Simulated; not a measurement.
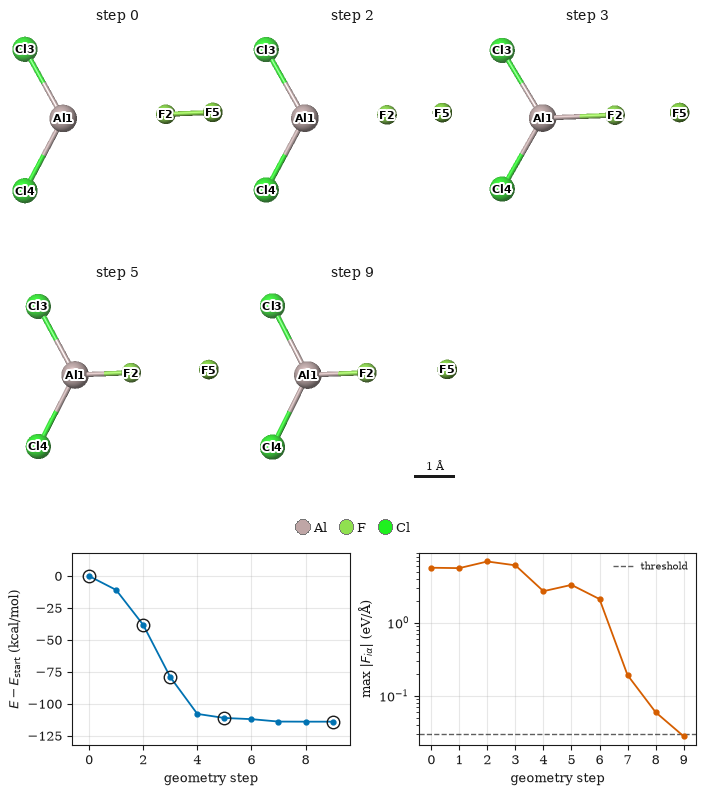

Frames of a relaxation of AlCl₂F₂ (multiplicity 2), marked on the history of the run. A ball-and-stick model, seen at a tilt.

The run was meant to prepare an end point of a later path (reaction) calculation, from a guessed geometry; whether the relaxed structure still is that end point isn't judged here.

The calculation used UKS r2SCAN/def2-SVP. (collinear spin; force threshold 0.03 eV/Å; at most 50 steps)

> What happens along the run?

The atom that moves furthest after the best rigid fit is F2 (0.96 Å). By element the largest moves are F 0.96 Å, Cl 0.35 Å, Al 0.27 Å. Near-neighbour distances that change, for instance: Al1–F2 2.887 → 1.657 Å, F2–F5 1.321 → 2.261 Å, Al1–Cl3 2.113 → 2.072 Å. New bonds form, among them: Al1–F2 (2.89 → 1.66 Å). Bonds break, among them: F2–F5 (1.32 → 2.26 Å). Among the angles between lasting bonds that change: Cl3–Al1–Cl4 118.9° → 122.6°. Over 9 geometry steps the energy falls by 113.9 kcal/mol. Largest force component: 5.6 eV/Å at the start, 0.028 eV/Å at the end. Cost: 63 s on 4 threads of Arm Neoverse V2, with other jobs on the host, peak memory 0.25 GiB. From step 0 to 2: F2 moves most (0.39 Å), energy −38.2 kcal/mol. From step 2 to 3: F2 moves most (0.19 Å), energy −40.8 kcal/mol. From step 3 to 5: F2 moves most (0.39 Å), energy −32.0 kcal/mol. From step 5 to 9: F5 moves most (0.09 Å), energy −2.89 kcal/mol.

```tsv
step	E − E(0), kcal/mol	largest force component, eV/Å
0	0.00	5.6448
1	-10.87	5.5782
2	-38.17	6.8754
3	-78.99	6.0920
4	-107.80	2.6972
5	-110.99	3.2893
6	-111.91	2.1040
7	-113.81	0.1916
8	-113.88	0.0596
9	-113.89	0.0280
```

Limits of the set-up: the start holds two separate molecules, 2.9 Å apart at their closest, whose relative position is a soft coordinate and is computed without a dispersion correction.
